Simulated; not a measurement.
## Electronic structure of C2H6O2SSi in real space

```xyz
12

O    -0.0025   -1.6084   -0.9658
C     0.2013   -0.4461   -0.1892
Si    1.8837   -0.1874    0.5797
C    -0.9213    0.2924   -0.0419
O    -2.0704    0.0040   -0.7034
S    -1.0499    1.6108    1.1303
H     0.7556   -1.7208   -1.5606
H     2.8485   -0.8083   -0.3770
H     2.0520   -0.8788    1.8866
H     2.2068    1.2502    0.7351
H    -1.8534   -0.7662   -1.2669
H    -1.6292    2.4952    0.2856
```

Level of theory: RKS B3LYP-D4/6-31G*.

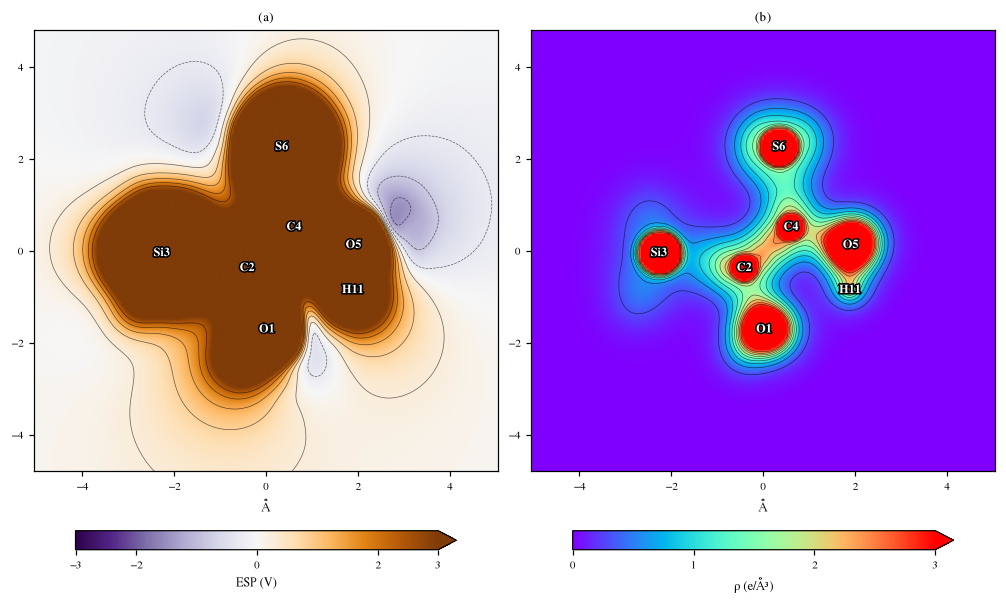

Figure 1. (a) electrostatic potential; (b) total electron density on the plane of atoms C2, C4 and O5.

Describe what can be read from this map.

Answer.
- The section cuts through O, C, Si, S and H sites.
- C–C (1.35 Å): ρ is about 2.3 e/Å³ halfway.
- C–O (1.36 Å): ρ at the midpoint is about 2.3 e/Å³, with its minimum of 2 e/Å³ about 0.5 Å from C.
- C–S (1.77 Å): the density is about 1.3 e/Å³ at the midpoint.
- C–Si (1.87 Å): ρ is about 0.97 e/Å³ halfway.
- O–H (0.98 Å): ρ is about 3.6 e/Å³ halfway.
- In this plane, outside the dense part of the molecule, the potential is most negative (−1.5 V) near O5.

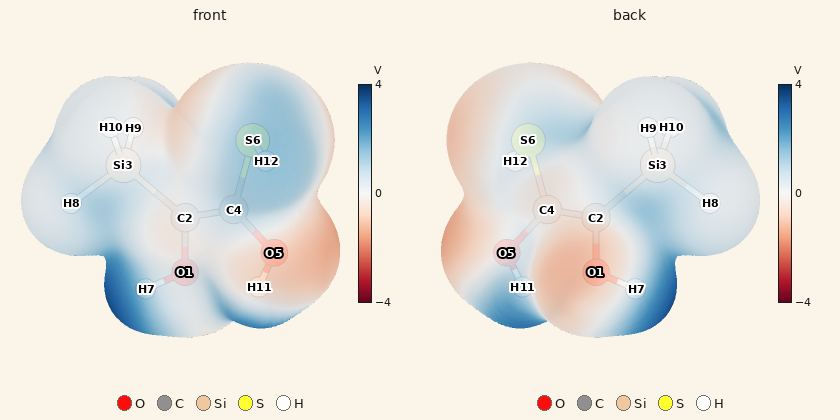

Figure 2. The molecular electrostatic potential painted on the density surface at 0.004 e/bohr³, seen from the front and from behind; red is negative and blue positive.

Which sites attract a positive test charge, and which a negative one?

Answer. A positive charge is drawn to the negative regions and a negative charge to the positive ones. The most negative region (about −1.4 V) lies over O5, the most positive (about +3.4 V) over H7. O5 is a likely acceptor of a hydrogen bond.

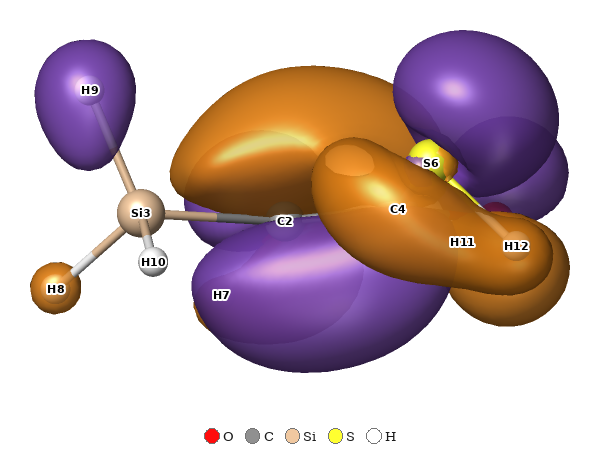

Figure 3. The HOMO at ±0.08 Å⁻³ᐟ² (orange and purple are the two phases), seen from one side.

Describe this orbital and give its energy.

Answer. By Hirshfeld shares it lies mainly on C2 (about 30 %), C4 (about 20 %), S6 (about 15 %), O1 (about 15 %) and O5 (about 15 %). Its energy is −5.85 eV.

Run time: the B3LYP-D4/6-31G* relaxation behind this (12 atoms in its input) needed 1.9 min (wall time) on 2 threads of Arm Neoverse V1, with a peak memory of 0.26 GiB. Command: `dft run input.yaml --threads 2 --pin off --max-ram 3072MiB --backend cpu --events-out ev --progress --plain --runs-dir out`. The host was shared, so the time is rough. The program was a development build.
